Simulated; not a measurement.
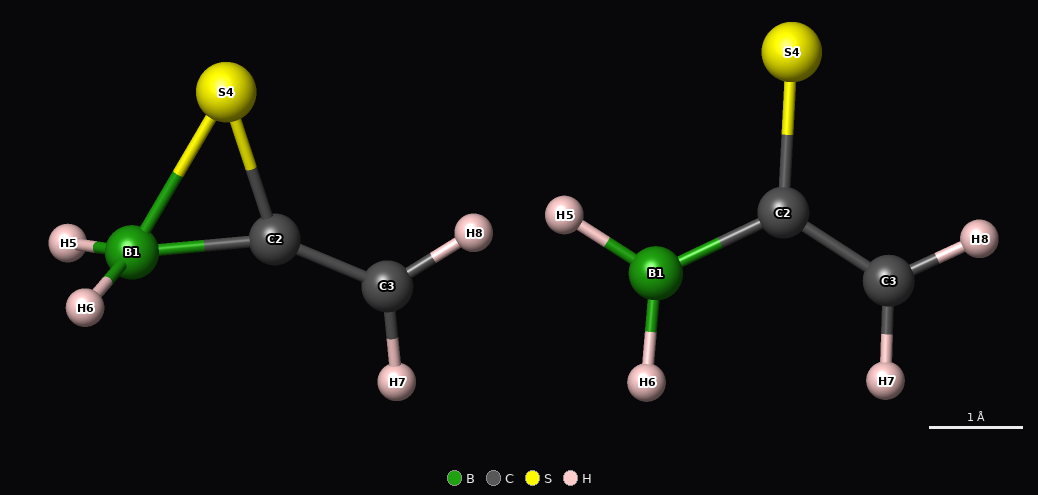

Two geometries of C₂H₄BS (charge −1), drawn at one scale. One is the start of a relaxation, the other its converged end. The picture is a ball-and-stick view, seen face on.

These are results of RKS BLYP-D4/def2-SVP, not measurements. (no spin polarisation; force threshold 0.015 eV/Å; at most 40 steps)

Which one is relaxed?

Answer. The left one is the relaxed one. The run was meant to prepare an end point of a later path (torsion) calculation, from a guessed geometry; whether the relaxed structure still is that end point isn't judged here. H6 moves most after the best rigid fit: 1.42 Å. By element the largest moves are H 1.42 Å, S 0.84 Å, C 0.31 Å, B 0.25 Å. Near-neighbour distances that change, for instance: B1–S4 2.813 → 2.078 Å, B1–H5 1.177 → 1.234 Å, B1–H6 1.186 → 1.234 Å, C2–S4 1.743 → 1.788 Å. Among the angles between lasting bonds that change: B1–C2–S4 118.3° → 76.6°, B1–C2–C3 121.6° → 151.0°, C3–C2–S4 120.1° → 132.4°. Among other motions, torsion angles change about B1–C2 by about 90°. Over 14 accepted moves (15 points after the start) the energy falls by 24.8 kcal/mol. Largest force component: 0.87 eV/Å at the start, 0.011 eV/Å at the end. The line search rejected the trial step at point 12 of the run, counted from 0. Cost: 39 s on 1 thread of Arm Neoverse V1 (shared host), peak memory 0.12 GiB.

Limits of the set-up: the basis has no diffuse functions, which an anion needs.
